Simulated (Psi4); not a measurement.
**C4H5N (pyrrole) at 3 levels**

We compute a comparison of 3 runs (DSD-PBEP86/def2-SVP, OMP2/def2-SVP, MP3/def2-SVP) of C4H5N (pyrrole). 

Program for the calculation: Psi4 1.11.

### Step 1. The structure to begin with

C4H5N has 10 atoms, charge 0, and is taken as a singlet. As SMILES, `c1cc[nH]c1`. The C1–H6 distance was set to 2.373 Å, away from the relaxed value. At this shape a bond of the SMILES string is far longer than usual.

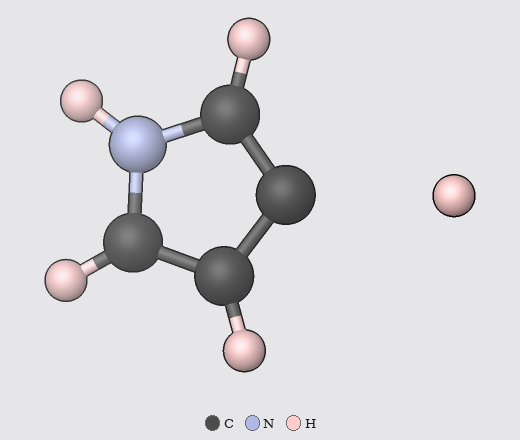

Viewed from a chosen angle; carbon dark grey, nitrogen light blue, hydrogen pink.

### Step 2. The energy at DSD-PBEP86/def2-SVP (density fitting for correlation) (run 1)

job.py

```python
import psi4

psi4.set_memory(1600000000)
psi4.set_num_threads(1)
psi4.core.set_output_file('run.log', False)

molecule = psi4.geometry("""
0 1
C
C 1 1.41651
C 2 1.371145 1 107.32524
N 3 1.363408 2 107.69373 1 0.00446
C 4 1.363405 3 109.96059 2 -0.00479
H 1 2.3729 5 125.73118 4 179.99894
H 2 1.078561 3 125.74005 4 -179.99338
H 3 1.077875 4 121.34147 5 -179.99619
H 4 1.003068 5 125.02304 1 -179.99835
H 5 1.078006 4 121.33482 9 -0.00113
symmetry c1
no_reorient
no_com
""")

options = {'basis': 'def2-SVP', 'puream': True, 'e_convergence': 1e-09, 'd_convergence': 1e-08, 'scf_type': 'pk', 'dft_radial_points': 99, 'dft_spherical_points': 590, 'num_frozen_docc': 5}
psi4.set_options(options)

result = psi4.energy('DSD-PBEP86', molecule=molecule)
print(f'total energy {result:.8f} hartree = {result * 27.211386:.5f} eV')
```

Started as:

```
python job.py
```

run.log:

```text
[...]
  Running in c1 symmetry.
[...]
  Nuclear repulsion =  158.383355737247399
[...]
  Multiplicity = 1
[...]
  Nalpha       = 18
  Nbeta        = 18
[...]
    Number of basis functions: 95
[...]
   @RKS iter   1:  -208.70166788946580    9.63900e-03   6.23003e-03 DIIS/ADIIS
[...]
   @RKS iter  14:  -208.98049248846073   -1.67688e-12   4.59022e-09 DIIS
[...]
    Orbital Energies [Eh]
    ---------------------
    Doubly Occupied:
       1A    -15.191474     2A    -10.916496     3A    -10.902075
       4A    -10.898340     5A    -10.861118     6A     -1.200336
       7A     -0.959451     8A     -0.899548     9A     -0.732341
      10A     -0.692673    11A     -0.677534    12A     -0.547615
      13A     -0.539019    14A     -0.538096    15A     -0.503792
      16A     -0.335332    17A     -0.322831    18A     -0.291653
[...]
  @RKS Final Energy:  -208.98049248846073
   => Energetics <=
    Nuclear Repulsion Energy =            158.3833557372473990
    One-Electron Energy =                -594.5355918494311709
    Two-Electron Energy =                 235.7953248444178485
    DFT Exchange-Correlation Energy =      -8.6235812206947706
    Empirical Dispersion Energy =           0.0000000000000000
    VV10 Nonlocal Energy =                  0.0000000000000000
    Total Energy =                       -208.9804924884607260
[...]
 Multipole Moments:
 ------------------------------------------------------------------------------------
     Multipole            Electronic (a.u.)      Nuclear  (a.u.)        Total (a.u.)
 ------------------------------------------------------------------------------------
 L = 1.  Multiply by 2.5417464519 to convert [e a0] to [Debye]
 Dipole X            :         -0.0000204            0.0001442            0.0001237
 Dipole Y            :         -2.2333893            0.9367387           -1.2966507
 Dipole Z            :          1.0643391           -0.6746609            0.3896782
 Magnitude           :                                                    1.3539394
[...]
```

On the terminal:

```text
total energy -209.36885260 hartree = -5697.21666 eV
```

Run time: 17 s. Hardware: 1 thread of Intel Xeon 6975P-C (Granite Rapids), shared host; peak memory 0.81 GiB.

### Step 3. The energy at OMP2/def2-SVP (density fitting for correlation) (run 2)

c4h5n.json

```json
{
 "schema_name": "qcschema_input",
 "schema_version": 1,
 "molecule": {
  "schema_name": "qcschema_molecule",
  "schema_version": 2,
  "symbols": ["C", "C", "C", "N", "C", "H", "H", "H", "H", "H"],
  "geometry": [-0.03675706, -0.12298149, 0.15425645, 0.65412681, -2.61458538, 0.84703005, -0.59290346, -3.17753479, 3.04742715, -2.00207223, -1.12075688, 3.69711499, -1.6821416, 0.75044993, 1.95516545, 1.36305945, 2.16071285, -3.44194716, 1.92269996, -3.85689134, -0.1537689, -0.58893504, -4.8631705, 4.19090043, -3.1103966, -1.00189311, 5.2302498, -2.64155555, 2.53869776, 2.13298868],
  "molecular_charge": 0,
  "molecular_multiplicity": 1,
  "fix_symmetry": "c1"
 },
 "driver": "energy",
 "model": {
  "method": "omp2",
  "basis": "def2-SVP"
 },
 "keywords": {
  "puream": true,
  "e_convergence": 1e-09,
  "d_convergence": 1e-08,
  "scf_type": "pk",
  "num_frozen_docc": 5
 }
}
```

Started as:

```
psi4 --qcschema c4h5n.json -n 1 --memory 1600MB
```

stdout:

```text
[...]
  Running in c1 symmetry.
[...]
  Nuclear repulsion =  158.383329937803865
[...]
  Multiplicity = 1
[...]
  Nalpha       = 18
  Nbeta        = 18
[...]
    Number of basis functions: 95
[...]
   @RHF iter   1:  -208.23647415184118   -1.34006e-01   5.09729e-03 DIIS/ADIIS
[...]
   @RHF iter  14:  -208.43359380047357   -5.42855e-12   5.55732e-09 DIIS
[...]
    Orbital Energies [Eh]
    ---------------------
    Doubly Occupied:
       1A    -15.624758     2A    -11.293299     3A    -11.277221
       4A    -11.271383     5A    -11.232343     6A     -1.305584
       7A     -1.049034     8A     -0.985301     9A     -0.800614
      10A     -0.759163    11A     -0.740420    12A     -0.602763
      13A     -0.594786    14A     -0.591558    15A     -0.559026
      16A     -0.370048    17A     -0.345381    18A     -0.318402
[...]
  @RHF Final Energy:  -208.43359380047357
   => Energetics <=
    Nuclear Repulsion Energy =            158.3833299378038646
    One-Electron Energy =                -594.1916771075435690
    Two-Electron Energy =                 227.3747533692661307
    Total Energy =                       -208.4335938004735738
[...]
 Multipole Moments:
 ------------------------------------------------------------------------------------
     Multipole            Electronic (a.u.)      Nuclear  (a.u.)        Total (a.u.)
 ------------------------------------------------------------------------------------
 L = 1.  Multiply by 2.5417464519 to convert [e a0] to [Debye]
 Dipole X            :         -1.0702557            0.3734361           -0.6968196
 Dipole Y            :         -0.9052455            0.5691248           -0.3361208
 Dipole Z            :          2.1763602           -0.9323565            1.2440038
 Magnitude           :                                                    1.4649505
[...]
	Warning: cc_lambda option is changed to TRUE
	For this residual convergence, default PCG convergence is:     1.00e-07
[...]
	DF-MP2 Total Energy (a.u.)         :  -209.15746628158277
[...]
	DF-MP2 Total Energy (a.u.)         :  -209.17043280296079
[...]
	DF-OMP2 Total Energy (a.u.)        :  -209.17043280293765
[...]
```

The result, in JSON:

```text
{
 "driver": "energy",
 "model": {
  "method": "omp2",
  "basis": "def2-SVP"
 },
 "success": true,
 "return_result": -209.17043280293765,
 "properties": {
  "calcinfo_nbasis": 95,
  "calcinfo_nmo": 95,
  "calcinfo_nalpha": 18,
  "calcinfo_nbeta": 18,
  "calcinfo_natom": 10,
  "nuclear_repulsion_energy": 158.38332993780386,
  "return_energy": -209.17043280293765,
  "scf_one_electron_energy": -594.1916771075436,
  "scf_two_electron_energy": 227.37475336926613,
  "scf_dipole_moment": [-0.6968195728835511, -0.33612076115146494, 1.2440037691997188],
  "scf_total_energy": -208.43359380047357,
  "scf_iterations": 14,
  "mp2_singles_energy": 0.0,
  "mp2_doubles_energy": -0.7238724811092073,
  "mp2_correlation_energy": -0.723872481109197,
  "mp2_total_energy": -209.15746628158277
 }
}
```

It took 13 s on 1 thread of Intel Xeon 6975P-C (Granite Rapids), shared host; peak memory 0.34 GiB.

### Step 4. The energy at MP3/def2-SVP (run 3)

c4h5n.dat

```
memory 1.6 GB

molecule {
  0 1
  C     -0.019451    -0.065079     0.081629
  C      0.346149    -1.383579     0.448229
  C     -0.313751    -1.681479     1.612629
  N     -1.059451    -0.593079     1.956429
  C     -0.890151     0.397121     1.034629
  H      0.721300     1.143400    -1.821400
  H      1.017449    -2.040979    -0.081371
  H     -0.311651    -2.573479     2.217729
  H     -1.645951    -0.530179     2.767729
  H     -1.397851     1.343421     1.128729
  symmetry c1
  no_reorient
  no_com
}

set {
  basis def2-SVP
  reference rhf
  puream true
  e_convergence 1e-09
  d_convergence 1e-08
  scf_type pk
  num_frozen_docc 5
  mp_type conv
}

e = energy("mp3")
print_variables()
```

Started as:

```
psi4 c4h5n.dat c4h5n.out -n 1
```

c4h5n.out:

```text
[...]
  Running in c1 symmetry.
[...]
  Nuclear repulsion =  158.383329849751419
[...]
  Multiplicity = 1
[...]
  Nalpha       = 18
  Nbeta        = 18
[...]
    Number of basis functions: 95
[...]
   @RHF iter   1:  -208.23647415084199   -1.34006e-01   5.09729e-03 ADIIS/DIIS
[...]
   @RHF iter  14:  -208.43359379987214   -5.11591e-12   5.55731e-09 DIIS
[...]
    Orbital Energies [Eh]
    ---------------------
    Doubly Occupied:
       1A    -15.624758     2A    -11.293299     3A    -11.277221
       4A    -11.271383     5A    -11.232343     6A     -1.305584
       7A     -1.049034     8A     -0.985301     9A     -0.800614
      10A     -0.759163    11A     -0.740420    12A     -0.602763
      13A     -0.594786    14A     -0.591558    15A     -0.559026
      16A     -0.370048    17A     -0.345381    18A     -0.318402
[...]
  @RHF Final Energy:  -208.43359379987214
   => Energetics <=
    Nuclear Repulsion Energy =            158.3833298497514193
    One-Electron Energy =                -594.1916769325987389
    Two-Electron Energy =                 227.3747532829751776
    Total Energy =                       -208.4335937998721420
[...]
 Multipole Moments:
 ------------------------------------------------------------------------------------
     Multipole            Electronic (a.u.)      Nuclear  (a.u.)        Total (a.u.)
 ------------------------------------------------------------------------------------
 L = 1.  Multiply by 2.5417464519 to convert [e a0] to [Debye]
 Dipole X            :         26.3188657          -27.0156853           -0.6968196
 Dipole Y            :         43.5196322          -43.8557529           -0.3361208
 Dipole Z            :        -68.6174987           69.8615025            1.2440038
 Magnitude           :                                                    1.4649505
[...]
	SCS-MP2 Total Energy (a.u.)        :  -209.14406883673101
	SOS-MP2 Total Energy (a.u.)        :  -209.13716989659076
[...]
	SOS-PI-MP2 Total Energy (a.u.)     :  -209.19129113479988
[...]
	MP2 Total Energy (a.u.)            :  -209.15786671701164
[...]
	SCS-MP3 Total Energy (a.u.)        :  -209.15097981219600
[...]
	MP3 Total Energy (a.u.)            :  -209.18551061887163
[...]
```

Run time: 7.8 s. Hardware: 1 thread of Intel Xeon 6975P-C (Granite Rapids), shared host; peak memory 0.71 GiB.

### Step 5. The series

```tsv
run	level	integration grid	fitting correlation	energy (Eh)	HOMO energy (eV)	LUMO energy (eV)	HOMO–LUMO gap (eV)	wall time
1	DSD-PBEP86/def2-SVP (density fitting for correlation)	99 radial × 590 angular	density fitting	-209.368853	-7.94	-1.03	6.91	17 s
2	OMP2/def2-SVP (density fitting for correlation)	–	density fitting	-209.170433	-8.66	0.43	9.10	13 s
3	MP3/def2-SVP	–	none	-209.185511	-8.66	0.43	9.10	7.8 s
```

### Step 6. Outcome

| quantity | value |
| --- | --- |
| run 3: total energy | -209.18551 Eh |
| run 3: HOMO energy (Hartree–Fock orbitals) | -8.66 eV |
| run 3: LUMO energy (Hartree–Fock orbitals) | 0.43 eV |
| run 3: HOMO–LUMO gap (Hartree–Fock orbitals) | 9.10 eV |
| run 3: correlation energy (5 core orbitals frozen) | -751.9 mEh |

In words: In runs 1, 2, 3 a closed-shell determinant meets a far-stretched bond, which it describes badly. All runs together took 37 s, the longest 17 s.
